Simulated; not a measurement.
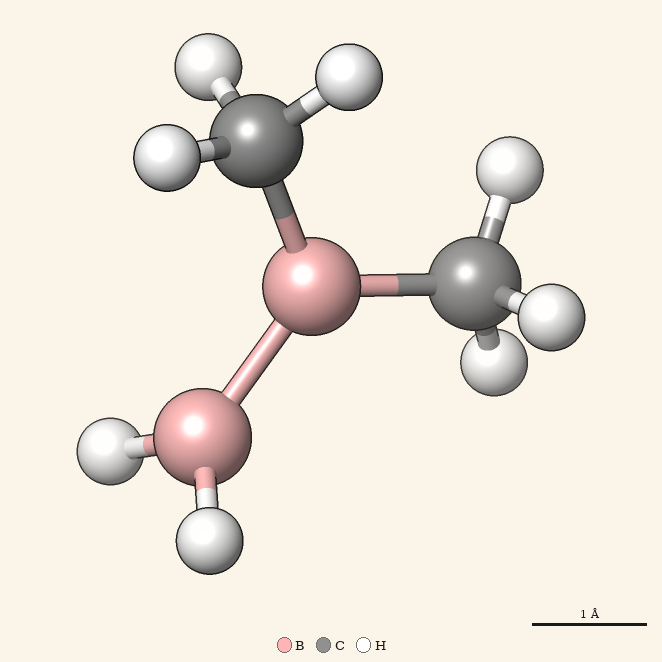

Starting geometry of the run.

Input:

```yaml
crystal:
  periodic: [false, false, false]
  atoms:
    - {symbol: B, position_ang: [-1.035467, 1.439191, -0.110260]}
    - {symbol: B, position_ang: [-0.070707, 0.102170, -0.005506]}
    - {symbol: C, position_ang: [0.380919, -0.465381, 1.391387]}
    - {symbol: C, position_ang: [0.425560, -0.643776, -1.299612]}
    - {symbol: H, position_ang: [-0.589800, 2.555139, -0.107185]}
    - {symbol: H, position_ang: [-2.231724, 1.363560, -0.194986]}
    - {symbol: H, position_ang: [-0.250829, -0.207289, 2.243579]}
    - {symbol: H, position_ang: [1.364628, -0.011206, 1.584390]}
    - {symbol: H, position_ang: [0.545675, -1.547194, 1.377600]}
    - {symbol: H, position_ang: [-0.300938, -1.454029, -1.463600]}
    - {symbol: H, position_ang: [1.395635, -1.131650, -1.163222]}
    - {symbol: H, position_ang: [0.443849, -0.054633, -2.218583]}
basis:
  gaussian: {orbitals: "6-31G*"}
hamiltonian: {xc: {name: revPBE}, dispersion: d3bjatm}
md: {timestep: 0.5 fs, n_steps: 20, ensemble: nvt_nose_hoover, temperature: 500, initial_velocities: maxwell_boltzmann, seed: 903}
```

It was started with:

```sh
dft run in.yaml --threads 2 --pin off --events-out ev --progress --plain --max-ram 4352MiB
```

What the program printed (its end):

```
mean field -3554.65133954 eV, -130.6310272989 hartree, gradient 1.2e-5 eV, S^2 0.000000; 1 other end points of the search recorded, 0 dependent functions left out
the calculation of the forces begins
reference -3554.65137198 eV, -130.6310284910 hartree; 15, 15 occupied and 61, 61 virtual orbitals, 976 factors
md step    20: t =    10.00 fs  T =   252.1 K  F+E_penalty+E_count = -3555.13459144 eV  E_kin = 0.325888 eV  conserved = -3554.80954632 eV  (27 SCF iters, 3 dispersion substeps)
Total energy: -3555.13462387 eV, -130.6487876706 hartree
Atom 0 at    -1.116694     1.528955    -0.126496 Å, force     0.683880    -2.219150     0.562116 eV/Å
Atom 1 at    -0.057994     0.117135    -0.030787 Å, force     0.111975     1.023430     0.281501 eV/Å
Atom 2 at     0.424974    -0.495248     1.426032 Å, force    -0.333913     0.223911    -1.201720 eV/Å
Atom 3 at     0.456233    -0.661681    -1.322226 Å, force    -0.503432    -0.089466     0.366956 eV/Å
Atom 4 at    -0.585098     2.589549    -0.171527 Å, force    -0.133803     0.664318    -0.109447 eV/Å
Atom 5 at    -2.324294     1.351393    -0.012689 Å, force     0.269634     0.429612    -0.207861 eV/Å
Atom 6 at    -0.300769    -0.344620     2.202649 Å, force    -0.826380     0.259989     0.766792 eV/Å
Atom 7 at     1.361993    -0.104146     1.844952 Å, force     0.305438     0.285756    -0.330917 eV/Å
Atom 8 at     0.554106    -1.576061     1.341081 Å, force     0.196704    -0.516591    -0.124275 eV/Å
Atom 9 at    -0.325061    -1.434102    -1.386584 Å, force    -0.697439    -0.187718    -0.289636 eV/Å
Atom 10 at     1.296737    -1.315969    -1.137484 Å, force     1.057013    -0.113968     0.175651 eV/Å
Atom 11 at     0.543193    -0.207240    -2.320532 Å, force    -0.129677     0.239875     0.110841 eV/Å
Dipole moment:     0.063363    -0.152736    -0.013982 e Å
```

The calculation finished and met its thresholds.

The run behind this (12 atoms in its input) needed 21 s of wall time on 2 threads of Arm Neoverse V2. The host was shared, and the program was a development build.
